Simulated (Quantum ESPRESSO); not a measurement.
# ZnH₂: infrared lines

ZnH₂ in the trigonal space group P3̄m1, a = 2.739 Å and c = 4.262 Å. The modes were computed with PBEsol in Quantum ESPRESSO (a plane-wave cutoff of 612 eV and 9 × 9 × 6 k-points), at the computed lattice constants. Each line is drawn with a width of 8 cm⁻¹, chosen for the plot; the lines are those of transverse modes, and the longitudinal ones of polar modes lie higher.

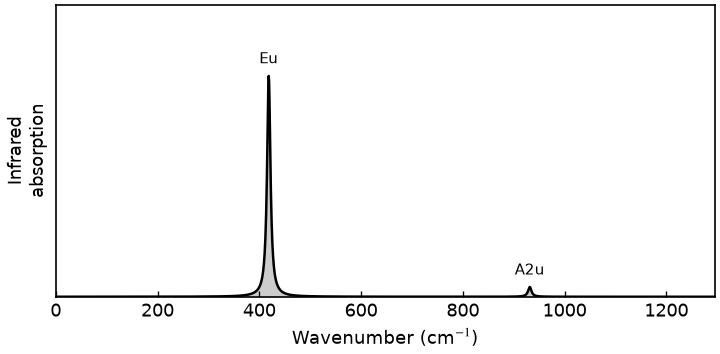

Of the 9 modes at the zone centre three are acoustic. The other 6 lie at four frequencies. In the infrared spectrum the Eu mode at 418.5 cm⁻¹ stands out.

| frequency (cm⁻¹) | modes | symmetry | infrared (strongest = 100) |
| --- | --- | --- | --- |
| 418.5 | 2 | Eu | 100 |
| 931.4 | 1 | A2u | 4.4 |
| 988.9 | 2 | Eg | 0 |
| 1138.8 | 1 | A1g | 0 |

This is a hypothetical crystal: its structure was drawn up for calculations, not measured.

Wall times in the study that this comes from, which may hold more runs than are used here (PBEsol, ZnH2, 3 atoms, k-mesh 9×9×6, cutoff 45 Ry), on shared hosts:

| program | run | hardware | wall time |
| --- | --- | --- | --- |
| Quantum ESPRESSO's pw.x | SCF | 4 MPI ranks of Arm Neoverse V1 | 4.8 s |
| Quantum ESPRESSO's ph.x | phonons by linear response | 4 MPI ranks of Arm Neoverse V1 | 1.8 min |
| Quantum ESPRESSO's dynmat.x | zone-centre modes, IR and Raman | 1 thread of Arm Neoverse V1 | 0.45 s |

Each time is that of one step. Some steps read the files of earlier runs, which need not all be listed here.

[This study's Quantum ESPRESSO runs used version 7.5.]
